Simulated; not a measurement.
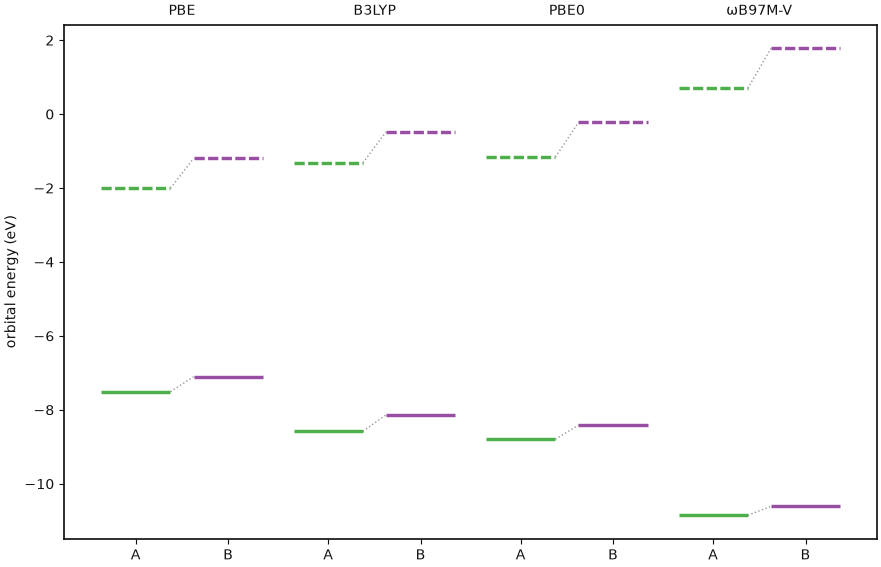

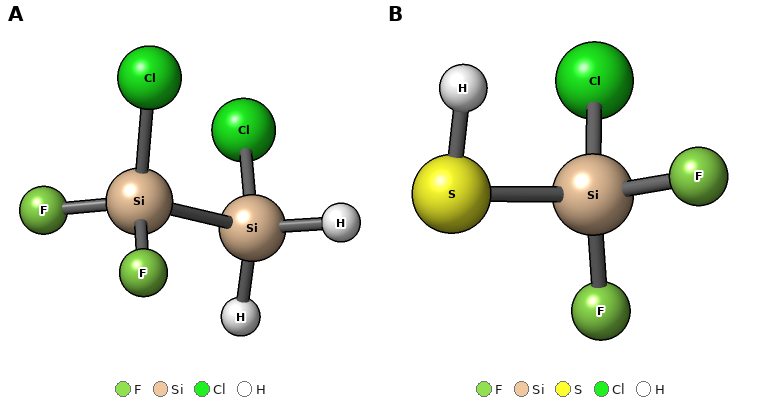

One change: A, Si₂H₂Cl₂F₂ (SMILES F[Si](F)(Cl)[SiH2]Cl), becomes B, SiHSClF₂ (SMILES F[Si](F)(S)Cl). SiH₂Cl (bound through Si) on Si is replaced by SH. HOMO (solid) and LUMO (dashed) computed in def2-TZVPP at PBE0-D4/def2-TZVP geometries, both minima by their frequencies, gas phase. Empty levels above zero depend strongly on the basis.

**What does the change do to HOMO and LUMO?**

PBE: the HOMO rises by 0.40 eV, the LUMO rises by 0.81 eV, and the separation goes from 5.50 to 5.91 eV. B3LYP: the HOMO rises by 0.44 eV, the LUMO rises by 0.84 eV, and the separation goes from 7.26 to 7.66 eV. PBE0: the HOMO rises by 0.38 eV, the LUMO rises by 0.94 eV, and the separation goes from 7.63 to 8.19 eV. ωB97M-V: the HOMO rises by 0.24 eV, the LUMO rises by 1.08 eV, and the separation goes from 11.55 to 12.39 eV.

**Do the functionals agree on the effect?**

They agree on the direction for both levels; the HOMO shift lies between 0.24 and 0.44 eV and the LUMO shift between 0.81 and 1.08 eV, while the separations themselves differ by up to 6.5 eV between functionals.

Known limits of this run: one conformer of each flexible molecule.
